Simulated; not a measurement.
Nudged elastic band of TiNH4ClOF2 (part 2 of 2)

The same run, continued: TiNH4ClOF2; RKS B3LYP-D4/def2-SVP. The run did not end well. One setting was made poor on purpose. It belongs to a series of runs on one base structure; here: band between the two ends.

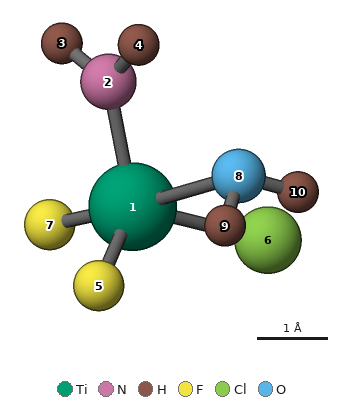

*The input geometry (ball-and-stick view, seen at a tilt; atoms are numbered from 1 in the order of the input). Sticks mark near contacts.*

### The last band as extended XYZ (Å, eV, eV/Å)
```
10
Properties=species:S:1:pos:R:3:forces:R:3 image=0 energy=-44668.49116
Ti    0.0021    0.0905    0.3492   -0.0020   0.0002  -0.0046
N    -0.2110   -0.4024    2.1181    0.0067   0.0024   0.0004
H    -0.7536   -1.2081    2.4231    0.0021  -0.0005  -0.0001
H     0.2393    0.0879    2.8873   -0.0035  -0.0023  -0.0016
F     1.6413   -0.0437   -0.3222   -0.0036  -0.0040   0.0021
Cl   -1.2283    1.8634   -0.3551    0.0034   0.0000   0.0004
F    -0.8421   -1.2520   -0.3667    0.0000   0.0011   0.0011
O     1.1697    1.8149    1.4118    0.0053   0.0073  -0.0059
H     2.0168    1.8112    0.9380   -0.0048  -0.0041   0.0054
H     0.6972    2.6066    1.1050   -0.0037  -0.0001   0.0026
10
Properties=species:S:1:pos:R:3:forces:R:3 image=1 energy=-44668.28975
Ti    0.0017    0.0725    0.2382    0.0108  -0.0513   0.0203
N    -0.2033   -0.2664    2.0582   -0.0589  -0.0909   0.0100
H    -0.8622   -0.9374    2.4424   -0.0498  -0.1440  -0.0132
H     0.4724    0.0418    2.7500   -0.0352   0.0577   0.0667
F     1.6123   -0.1223   -0.4570    0.0324  -0.0155   0.0090
Cl   -1.3164    1.7029   -0.5791    0.0037   0.0580   0.0465
F    -0.8518   -1.3364   -0.3322   -0.0144  -0.0215  -0.0362
O     1.1474    1.7714    1.2211   -0.0361  -0.1596  -0.0031
H     2.0882    1.9799    1.1799   -0.0222   0.1753  -0.0647
H     0.6432    2.4622    1.6671    0.1697   0.1917  -0.0352
10
Properties=species:S:1:pos:R:3:forces:R:3 image=2 energy=-44668.13513
Ti    0.0214    0.1790    0.1948   -0.0422  -0.0830  -0.0290
N    -0.1480   -0.0384    2.0850   -0.1153  -0.0852   0.1019
H    -0.9241   -0.5903    2.4558    0.0638  -0.0325  -0.0757
H     0.6708   -0.1842    2.6779   -0.0366  -0.0161   0.0206
F     1.6114   -0.0476   -0.5153    0.0070   0.0277   0.0617
Cl   -1.3640    1.6503   -0.7323   -0.0351  -0.0087   0.0206
F    -0.7674   -1.3116   -0.2498   -0.0573  -0.0768  -0.0859
O     1.0497    1.9972    1.1006    0.2562   0.0909  -0.1963
H     2.0077    1.8862    1.2341   -0.3107   0.0393   0.1151
H     0.5737    1.8276    1.9378    0.2704   0.1445   0.0670
10
Properties=species:S:1:pos:R:3:forces:R:3 image=3 energy=-44667.79779
Ti    0.1084    0.3546    0.1208    0.2043   0.1610  -0.1212
N    -0.0513    0.0998    2.1586   -0.5105   0.1426   0.6700
H    -0.9534   -0.2497    2.5224    0.2842   0.3576  -0.1711
H     0.6583   -0.5097    2.5667    0.1821  -0.1061  -0.0850
F     1.6622    0.0390   -0.6010    0.0260  -0.0073  -0.2131
Cl   -1.3684    1.6597   -0.8579   -0.0281  -0.0102  -0.0994
F    -0.6376   -1.2210   -0.1354    0.0943   0.1021   0.1395
O     0.9608    1.9311    1.1484   -0.1077  -0.0947   0.1045
H     1.9255    1.9937    1.1634    0.0405   0.0815  -0.0802
H     0.4269    1.2709    2.1025   -0.1851  -0.6265  -0.1441
10
Properties=species:S:1:pos:R:3:forces:R:3 image=4 energy=-44668.56761
Ti    0.2224    0.4971    0.0513    0.0341   0.0589   0.0105
N    -0.0735    0.0948    2.2009   -0.0051   0.1364   0.0405
H    -0.9473   -0.3286    2.5108   -0.0778  -0.0433  -0.0174
H     0.7059   -0.4152    2.6209   -0.0303  -0.0752  -0.0385
F     1.6668    0.0082   -0.8095   -0.0736   0.0331  -0.1645
Cl   -1.3634    1.7037   -0.9175    0.0193  -0.0383  -0.1130
F    -0.5595   -1.1089   -0.0469    0.0901   0.0081   0.1112
O     1.0670    1.8958    0.9212    0.0751  -0.0324  -0.0956
H     1.9903    1.9422    1.1914    0.1506   0.0847  -0.0804
H     0.0227    1.0793    2.4659   -0.1824  -0.1320   0.3472
10
Properties=species:S:1:pos:R:3:forces:R:3 image=5 energy=-44668.69589
Ti    0.2493    0.5210   -0.0044    0.0279  -0.0193   0.0314
N    -0.0900    0.1905    2.2751    0.0142  -0.0426  -0.0295
H    -0.8612   -0.4521    2.4730    0.0189   0.0137  -0.1051
H     0.7553   -0.2290    2.6736   -0.0750   0.0010  -0.0337
F     1.4983   -0.1099   -1.0526   -0.0021  -0.0298   0.0007
Cl   -1.1898    1.6881   -1.2147   -0.0539  -0.0065   0.0972
F    -0.5903   -1.0534    0.1338    0.0022  -0.0404   0.0194
O     1.2518    1.8252    0.7394    0.0520  -0.0018  -0.0383
H     1.9524    1.9211    1.3911    0.0500   0.0661   0.0328
H    -0.2445    1.0667    2.7741   -0.0342   0.0596   0.0251
10
Properties=species:S:1:pos:R:3:forces:R:3 image=6 energy=-44668.52285
Ti    0.3068    0.5137   -0.2427    0.0333  -0.0056   0.0496
N     0.0048    0.2163    2.4817   -0.0316   0.0180  -0.0527
H    -0.7784   -0.4264    2.6165    0.0102  -0.0252  -0.1181
H     0.7526   -0.1172    3.0979   -0.0361   0.0033  -0.1080
F     1.4733   -0.1620   -1.3450   -0.0221  -0.0582   0.0157
Cl   -1.0637    1.7253   -1.4816   -0.0355   0.0044   0.0927
F    -0.6462   -0.9298    0.1170    0.0164  -0.0218   0.0764
O     1.3099    1.7350    0.5966    0.1016  -0.0054  -0.0444
H     1.6621    1.6935    1.4910    0.0140   0.0871   0.0173
H    -0.2898    1.1199    2.8571   -0.0502   0.0033   0.0713
10
Properties=species:S:1:pos:R:3:forces:R:3 image=7 energy=-44668.74166
Ti    0.3659    0.5256   -0.5130    0.0591   0.0125  -0.1855
N     0.1166    0.3395    2.7009    0.0842   0.1045   0.1362
H    -0.6522   -0.3173    2.5456    0.1626   0.0516  -0.1657
H     0.6959   -0.0515    3.4421   -0.0356   0.0068   0.1818
F     1.5219   -0.2560   -1.5512    0.0271  -0.0514  -0.1746
Cl   -1.0242    1.7643   -1.6901   -0.0212   0.0546  -0.0677
F    -0.5924   -0.7630    0.2007    0.0796   0.1000   0.0572
O     1.3099    1.5907    0.5253    0.0183  -0.1096  -0.0448
H     1.2917    1.3366    1.4740   -0.2932  -0.1612   0.0090
H    -0.3016    1.1996    3.0543   -0.0809  -0.0078   0.2541
10
Properties=species:S:1:pos:R:3:forces:R:3 image=8 energy=-44669.13038
Ti    0.4024    0.4606   -0.7213    0.0130   0.0126   0.0110
N     0.1788    0.5514    2.8740    0.0036  -0.0031   0.0061
H    -0.4302   -0.1802    2.4981   -0.0018   0.0031   0.0002
H     0.7973    0.1147    3.5593   -0.0040   0.0058  -0.0043
F     1.5807   -0.3443   -1.7372   -0.0082   0.0075   0.0064
Cl   -0.8593    1.8650   -1.8875    0.0058  -0.0045   0.0023
F    -0.6214   -0.7123    0.1089   -0.0004  -0.0024   0.0022
O     1.1982    1.2810    0.5724   -0.0113  -0.0125  -0.0166
H     0.8968    1.1147    1.5480    0.0009  -0.0010  -0.0023
H    -0.4119    1.2177    3.3740    0.0025  -0.0055  -0.0049
```

This output came from the following input.

### The input
```yaml
crystal:
  periodic: [false, false, false]
  atoms:
    - { symbol: Ti, position_ang: [0.002065, 0.090517, 0.349177] }
    - { symbol: "N", position_ang: [-0.210997, -0.402417, 2.118101] }
    - { symbol: H, position_ang: [-0.75361, -1.208133, 2.423138] }
    - { symbol: H, position_ang: [0.239308, 0.087911, 2.887259] }
    - { symbol: F, position_ang: [1.641348, -0.043694, -0.322217] }
    - { symbol: Cl, position_ang: [-1.228268, 1.863358, -0.355085] }
    - { symbol: F, position_ang: [-0.842086, -1.251963, -0.366688] }
    - { symbol: O, position_ang: [1.169698, 1.814922, 1.411756] }
    - { symbol: H, position_ang: [2.016783, 1.811171, 0.938036] }
    - { symbol: H, position_ang: [0.697162, 2.606627, 1.105022] }
basis:
  gaussian: { orbitals: def2-SVP }
hamiltonian:
  xc: b3lyp
  dispersion: d4
neb:
  order_check: false
  images: 7
  f_tol: 0.05
  max_iterations: 42
  max_displacement: 0.5
  optimiser: lbfgs
  final_atoms:
    - { symbol: Ti, position_ang: [0.40235891, 0.46063439, -0.72130461] }
    - { symbol: "N", position_ang: [0.17878084, 0.55135576, 2.87395111] }
    - { symbol: H, position_ang: [-0.43015776, -0.18018249, 2.49806139] }
    - { symbol: H, position_ang: [0.79729148, 0.11466745, 3.55928758] }
    - { symbol: F, position_ang: [1.58071696, -0.34430667, -1.73724231] }
    - { symbol: Cl, position_ang: [-0.85931046, 1.86501544, -1.88748942] }
    - { symbol: F, position_ang: [-0.6214029, -0.71231524, 0.10891004] }
    - { symbol: O, position_ang: [1.19821238, 1.28100964, 0.57237718] }
    - { symbol: H, position_ang: [0.89680461, 1.1146835, 1.54795802] }
    - { symbol: H, position_ang: [-0.41189107, 1.21773722, 3.37399003] }
  initial_path:
    images:
      - { positions_ang: [[0.002065, 0.090517, 0.349177], [-0.210997, -0.402417, 2.118101], [-0.75361, -1.208133, 2.423138], [0.239308, 0.087911, 2.887259], [1.641348, -0.043694, -0.322217], [-1.228268, 1.863358, -0.355085], [-0.842086, -1.251963, -0.366688], [1.169698, 1.814922, 1.411756], [2.016783, 1.811171, 0.938036], [0.697162, 2.606627, 1.105022]] }
      - { positions_ang: [[0.00529537, 0.08624447, 0.25208371], [-0.16148269, -0.32686105, 2.17967063], [-0.78881042, -1.00944454, 2.53308648], [0.39354331, 0.10009044, 2.89619463], [1.66791157, -0.00126768, -0.39823675], [-1.19706284, 1.91089756, -0.44143132], [-0.83931383, -1.28307432, -0.46621142], [1.08417925, 1.85057433, 1.26087027], [1.91575429, 1.79501506, 1.05545409], [0.65138898, 2.24612472, 1.31701867]] }
      - { positions_ang: [[0.00852574, 0.08197195, 0.15499041], [-0.11196838, -0.2513051, 2.24124027], [-0.82401084, -0.81075608, 2.64303497], [0.54777863, 0.11226987, 2.90513026], [1.69447514, 0.04115865, -0.4742565], [-1.16585768, 1.95843713, -0.52777763], [-0.83654165, -1.31418563, -0.56573483], [0.99866049, 1.88622666, 1.10998453], [1.81472559, 1.77885912, 1.17287217], [0.60561596, 1.88562244, 1.52901534]] }
      - { positions_ang: [[0.01175611, 0.07769942, 0.05789712], [-0.06245407, -0.17574915, 2.3028099], [-0.85921126, -0.61206762, 2.75298345], [0.70201394, 0.12444931, 2.91406589], [1.72103871, 0.08358497, -0.55027624], [-1.13465252, 2.00597669, -0.61412395], [-0.83376948, -1.34529695, -0.66525825], [0.91314174, 1.92187899, 0.9590988], [1.71369688, 1.76270318, 1.29029026], [0.55984294, 1.52512016, 1.74101201]] }
      - { positions_ang: [[0.01498648, 0.0734269, -0.03919617], [-0.01293976, -0.1001932, 2.36437954], [-0.89441168, -0.41337917, 2.86293194], [0.85624926, 0.13662874, 2.92300152], [1.74760228, 0.12601129, -0.62629599], [-1.10344736, 2.05351626, -0.70047026], [-0.8309973, -1.37640827, -0.76478166], [0.82762298, 1.95753132, 0.80821307], [1.61266817, 1.74654724, 1.40770834], [0.51406992, 1.16461788, 1.95300869]] }
      - { positions_ang: [[0.11182958, 0.17022877, -0.20972328], [0.03499039, 0.06269404, 2.49177243], [-0.7783482, -0.35508, 2.7717143], [0.84150981, 0.13113842, 3.08207303], [1.70588095, 0.0084318, -0.90403257], [-1.04241313, 2.00639105, -0.99722505], [-0.7785987, -1.21038501, -0.54635873], [0.92027033, 1.7884009, 0.7492541], [1.43370228, 1.5885813, 1.44277076], [0.28257968, 1.17789772, 2.30825402]] }
      - { positions_ang: [[0.20867269, 0.26703064, -0.38025039], [0.08292054, 0.22558128, 2.61916532], [-0.66228472, -0.29678083, 2.68049666], [0.82677037, 0.1256481, 3.24114455], [1.66415962, -0.10914769, -1.18176915], [-0.98137891, 1.95926585, -1.29397984], [-0.7262001, -1.04436175, -0.32793581], [1.01291768, 1.61927048, 0.69029512], [1.25473639, 1.43061537, 1.47783318], [0.05108943, 1.19117755, 2.66349936]] }
      - { positions_ang: [[0.3055158, 0.36383251, -0.5507775], [0.13085069, 0.38846852, 2.74655822], [-0.54622124, -0.23848166, 2.58927902], [0.81203093, 0.12015778, 3.40021606], [1.62243829, -0.22672718, -1.45950573], [-0.92034468, 1.91214065, -1.59073463], [-0.6738015, -0.8783385, -0.10951288], [1.10556503, 1.45014006, 0.63133615], [1.0757705, 1.27264943, 1.5128956], [-0.18040082, 1.20445738, 3.01874469]] }
      - { positions_ang: [[0.40235891, 0.46063439, -0.72130461], [0.17878084, 0.55135576, 2.87395111], [-0.43015776, -0.18018249, 2.49806139], [0.79729148, 0.11466745, 3.55928758], [1.58071696, -0.34430667, -1.73724231], [-0.85931046, 1.86501544, -1.88748942], [-0.6214029, -0.71231524, 0.10891004], [1.19821238, 1.28100964, 0.57237718], [0.89680461, 1.1146835, 1.54795802], [-0.41189107, 1.21773722, 3.37399003]] }
```

Launch command:
```bash
dft run input.yaml --threads 4 --pin off --max-ram 5120MiB --backend cpu --events-out ev --progress --plain --runs-dir out
```

### What the run reported

```json
{"quantity": "outcome", "value": "not converged"}
{"quantity": "highest image above the start (band not converged)", "value": "0.693 eV"}
{"quantity": "highest image above the end", "value": "1.333 eV"}
{"quantity": "hardware", "value": "4 threads of Intel Xeon @ 2.50GHz (Skylake/Cascade Lake), 12 GiB of memory available, shared host"}
{"quantity": "wall time", "value": "22 min (CPU time 82 min)"}
{"quantity": "peak memory", "value": "0.41 GiB"}
```

### Diagnosis

The run did not converge: “NEB band did not converge after 42 iterations: max|band force component| = 6.50e-1 eV/Å (threshold 5.0e-2); raise `neb.max_iterations` in a new run, which can start from the last band evaluated (`neb.initial_path`, with `crystal.atoms` and `neb.final_atoms` set to its first and last images), add images, or start from endpoints closer to local minima …” Its last values aren't those of a finished run. A deliberately poor setting: step length.
